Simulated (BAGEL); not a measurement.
# C2H3FO (SMILES FC1CO1) at HF/3-21G (density fitting with qzvpp-jkfit)

What is the energy change on altering one bond length of C2H3FO at HF/3-21G (density fitting with qzvpp-jkfit)? 

Program for the calculation: BAGEL 1.2.2.

6 further runs of the same task are left out: 5 that didn't finish, 1 set aside as unsound or not needed.

## Step 1: The molecule

The species is C2H3FO (7 atoms), meant as a singlet with charge 0. SMILES: `FC1CO1`. Geometry: relaxed at PBE0-D4/def2-TZVP.

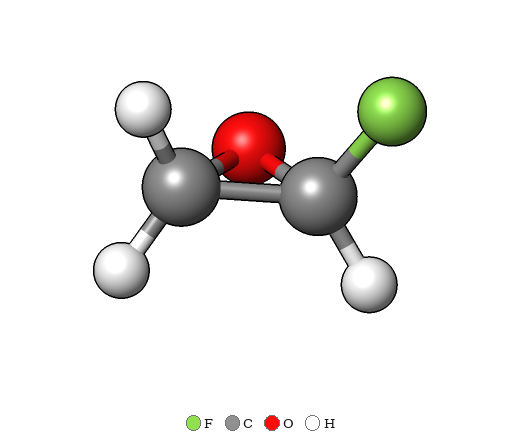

The structure, seen from a chosen angle (fluorine green, carbon grey, oxygen red, hydrogen white).

## Step 2: A single-point energy at HF/3-21G (density fitting with qzvpp-jkfit)

Input file job.json:

```json
{ "bagel" : [

{
  "title" : "molecule",
  "basis" : "3-21g",
  "df_basis" : "qzvpp-jkfit",
  "angstrom" : true,
  "geometry" : [
    { "atom" : "F", "xyz" : [      -1.230100,      -1.269700,      -0.057100 ] },
    { "atom" : "C", "xyz" : [      -0.627800,      -0.077500,      -0.262000 ] },
    { "atom" : "C", "xyz" : [       0.671400,       0.163600,       0.333400 ] },
    { "atom" : "O", "xyz" : [       0.484900,      -0.107900,      -1.067700 ] },
    { "atom" : "H", "xyz" : [      -1.366000,       0.696000,      -0.457000 ] },
    { "atom" : "H", "xyz" : [       0.995700,       1.172200,       0.572500 ] },
    { "atom" : "H", "xyz" : [       1.133100,      -0.644700,       0.892200 ] }
  ]
},

{
  "title" : "hf"
},

{
  "title" : "print",
  "file" : "orbitals.molden",
  "orbitals" : true
}

]}
```

Run with:

```bash
$ BAGEL_NUM_THREADS=1 BAGEL job.json > job.out
```

Output:

```text
* using 1 threads per process

  ===============================================================
  ===============================================================

  *** Geometry ***

  { "atom" : "F", "xyz" : [     -2.324552,     -2.399385,     -0.107903 ] },
  { "atom" : "C", "xyz" : [     -1.186370,     -0.146454,     -0.495108 ] },
  { "atom" : "C", "xyz" : [      1.268762,      0.309159,      0.630035 ] },
  { "atom" : "O", "xyz" : [      0.916328,     -0.203901,     -2.017661 ] },
  { "atom" : "H", "xyz" : [     -2.581366,      1.315249,     -0.863605 ] },
  { "atom" : "H", "xyz" : [      1.881600,      2.215137,      1.081868 ] },
  { "atom" : "H", "xyz" : [      2.141249,     -1.218306,      1.686014 ] },

  Number of auxiliary basis functions:      358

  Since a DF basis is specified, we compute 2- and 3-index integrals:
    o Being stored without compression. Storage requirement is 0.005 GB

  Number of basis functions:       42
  Number of electrons      :       32

    * METHOD: MOLECULE                             0.07

  *** RHF ***

  === Nuclear Repulsion ===
   124.0947693022

      * DIIS with orbital gradients will be used.

  === RHF iteration (3-21g) ===
      0       -250.20012260          0.02919675           0.01
      1       -250.28584512          0.01804315           0.01
      2       -250.32087699          0.00209955           0.01
      3       -250.32188623          0.00070470           0.01
      4       -250.32197551          0.00021415           0.01
      5       -250.32199215          0.00004709           0.01
      6       -250.32199287          0.00001632           0.01
      7       -250.32199292          0.00000356           0.01
      8       -250.32199293          0.00000107           0.01
      9       -250.32199293          0.00000042           0.01
     10       -250.32199293          0.00000015           0.01
     11       -250.32199293          0.00000005           0.01
     12       -250.32199293          0.00000002           0.01
     13       -250.32199293          0.00000001           0.01
    * SCF iteration converged.

    * Permanent dipole moment:
           (    0.010673,    -0.795985,    -0.824200) a.u.

    * METHOD: HF                                   0.24

    * METHOD: PRINT                                0.00

  ===============================================================
```

It took 0.48 s on 1 thread of Arm Neoverse V2, shared host.

## Step 3: The distorted shape at the same level

Input file calc.json:

```json
{ "bagel" : [

{
  "title" : "molecule",
  "basis" : "3-21g",
  "df_basis" : "qzvpp-jkfit",
  "angstrom" : true,
  "geometry" : [
    { "atom" : "F", "xyz" : [   -1.711943,   -2.223467,    0.106821 ] },
    { "atom" : "C", "xyz" : [   -0.627800,   -0.077500,   -0.262000 ] },
    { "atom" : "C", "xyz" : [    0.671400,    0.163600,    0.333400 ] },
    { "atom" : "O", "xyz" : [    0.484900,   -0.107900,   -1.067700 ] },
    { "atom" : "H", "xyz" : [   -1.366000,    0.696000,   -0.457000 ] },
    { "atom" : "H", "xyz" : [    0.995700,    1.172200,    0.572500 ] },
    { "atom" : "H", "xyz" : [    1.133100,   -0.644700,    0.892200 ] }
  ]
},
{
  "title" : "hf"
},
{
  "title" : "print",
  "file" : "orbitals.molden",
  "orbitals" : true
}

]}
```

Run with:

```bash
$ BAGEL_NUM_THREADS=1 BAGEL calc.json > calc.out
```

Output:

```text
* using 1 threads per process

  ===============================================================
  ===============================================================

  *** Geometry ***

  { "atom" : "F", "xyz" : [     -3.235103,     -4.201744,      0.201862 ] },
  { "atom" : "C", "xyz" : [     -1.186370,     -0.146454,     -0.495108 ] },
  { "atom" : "C", "xyz" : [      1.268762,      0.309159,      0.630035 ] },
  { "atom" : "O", "xyz" : [      0.916328,     -0.203901,     -2.017661 ] },
  { "atom" : "H", "xyz" : [     -2.581366,      1.315249,     -0.863605 ] },
  { "atom" : "H", "xyz" : [      1.881600,      2.215137,      1.081868 ] },
  { "atom" : "H", "xyz" : [      2.141249,     -1.218306,      1.686014 ] },

  Number of auxiliary basis functions:      358

  Since a DF basis is specified, we compute 2- and 3-index integrals:
    o Being stored without compression. Storage requirement is 0.005 GB

  Number of basis functions:       42
  Number of electrons      :       32

    * METHOD: MOLECULE                             0.07

  *** RHF ***

  === Nuclear Repulsion ===
   104.9369094952

      * DIIS with orbital gradients will be used.

  === RHF iteration (3-21g) ===
      0       -249.83058343          0.03642201           0.01
      1       -249.72455599          0.04952944           0.01
      2       -250.10127002          0.00618596           0.01
      3       -250.10847680          0.00350770           0.01
      4       -250.11036454          0.00091208           0.01
      5       -250.11065450          0.00034081           0.01
      6       -250.11069270          0.00012961           0.01
      7       -250.11070011          0.00007037           0.01
      8       -250.11070202          0.00003359           0.01
      9       -250.11070222          0.00001248           0.01
     10       -250.11070228          0.00000675           0.01
     11       -250.11070230          0.00000374           0.01
     12       -250.11070232          0.00000225           0.01
     13       -250.11070232          0.00000135           0.01
     14       -250.11070232          0.00000092           0.01
     15       -250.11070233          0.00000042           0.01
     16       -250.11070233          0.00000016           0.01
     17       -250.11070233          0.00000009           0.01
     18       -250.11070233          0.00000003           0.01
     19       -250.11070233          0.00000001           0.01
     20       -250.11070233          0.00000001           0.01
    * SCF iteration converged.

    * Permanent dipole moment:
           (   -0.920804,    -2.111126,    -0.627810) a.u.

    * METHOD: HF                                   0.33

    * METHOD: PRINT                                0.00

  ===============================================================
```

Wall time 0.58 s (1 thread of Arm Neoverse V2, shared host).

## Step 4: What came out

Level: HF/3-21G (density fitting with qzvpp-jkfit).

| quantity | value |
| --- | --- |
| first shape: total energy | -250.32199 Eh |
| first shape: dipole moment | 2.91 D |
| first shape: HOMO energy | -12.50 eV |
| first shape: LUMO energy | 7.40 eV |
| first shape: HOMO–LUMO gap | 19.89 eV |
| distorted shape: total energy | -250.11070 Eh |
| distorted shape: dipole moment | 6.07 D |
| distorted shape: HOMO energy | -10.38 eV |
| distorted shape: LUMO energy | 0.09 eV |
| distorted shape: HOMO–LUMO gap | 10.47 eV |
| energy change with the F1–C2 bond stretched from 1.351 to 2.432 Å | 5.750 eV |

What this shows: One bond (distorted shape) is far stretched, which a spin-restricted single reference describes badly; a broken-symmetry solution may lie lower. With the F1–C2 bond stretched from 1.351 to 2.432 Å the energy rises by 5.75 eV (133 kcal/mol). The first shape isn't relaxed at this level, so the change isn't measured from a minimum. A restricted reference can't describe the breaking bond well at this length.
